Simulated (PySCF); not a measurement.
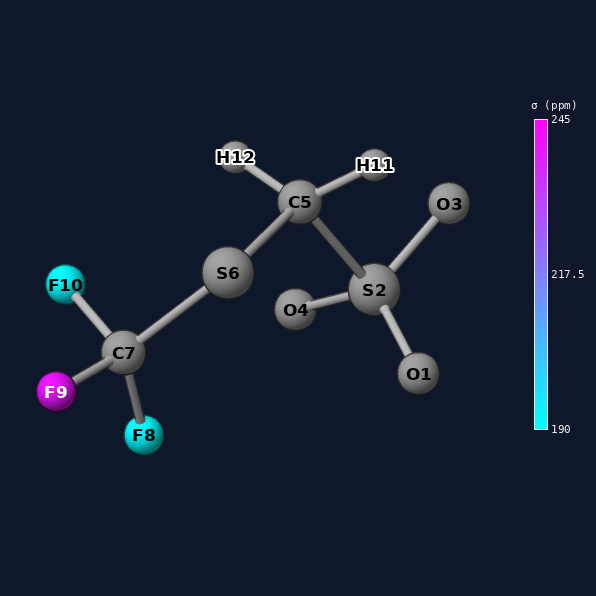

Atoms are coloured by their isotropic NMR shieldings (F only, the others grey). Charge −1, singlet. Geometry: a frame of a GFN2-xTB molecular-dynamics simulation, not a minimum. Properties computed with GIAO PBE0/pcSseg-1 NMR shielding, non-relativistic, gas phase (PySCF 2.14.0).

Give the isotropic NMR shieldings of the F atoms atom by atom.

| atom | σ (ppm) |
| --- | --- |
| F8 | 191.0 |
| F9 | 240.2 |
| F10 | 191.5 |

Time and hardware: the PBE0/pcSseg-1 NMR shielding run behind this (12 atoms in its input) took 79 s of wall time on one thread (processor not recorded).
